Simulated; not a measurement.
# Layer-resolved density of states of Li/Ta(100)

The density of states of Li/Ta(100), projected onto the atoms of each layer (LDA, 5 × 5 k-points in the plane). Symbols along the top name the layers, the dashed line is the Fermi level. The brightest or darkest 1 % of values share one colour.

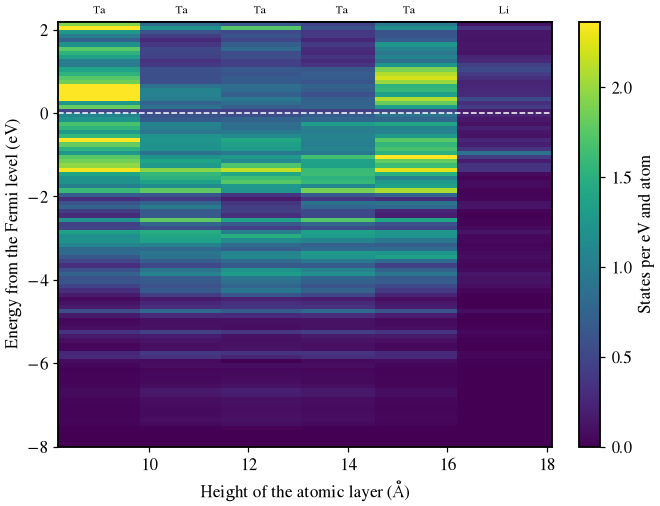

The filled Li states in this window gather around −1.0 eV: 60 % of them lie within 0.75 eV of it. Within 1 eV of the Fermi level the Ta layer at 9.0 Å has the most states, 1.79 per eV and atom, and the Li layer at 17.1 Å the fewest, 0.29. There is one Li atom to 21.9 Å² of surface. Li sits on the upper face alone, in hollows; whether it would rather sit elsewhere isn't told here. The lower face is bare. Only some of the empty bands were computed, so the map stops below the last of them and may lack states near its top. Spin–orbit coupling is left out.

Measured cost: 1.9 min on 8 threads of Arm Neoverse V2, shared host (relaxation of atoms and DOS, LDA, LiTa10, 22 atoms, k-mesh 5×5×1, cutoff 420 eV).
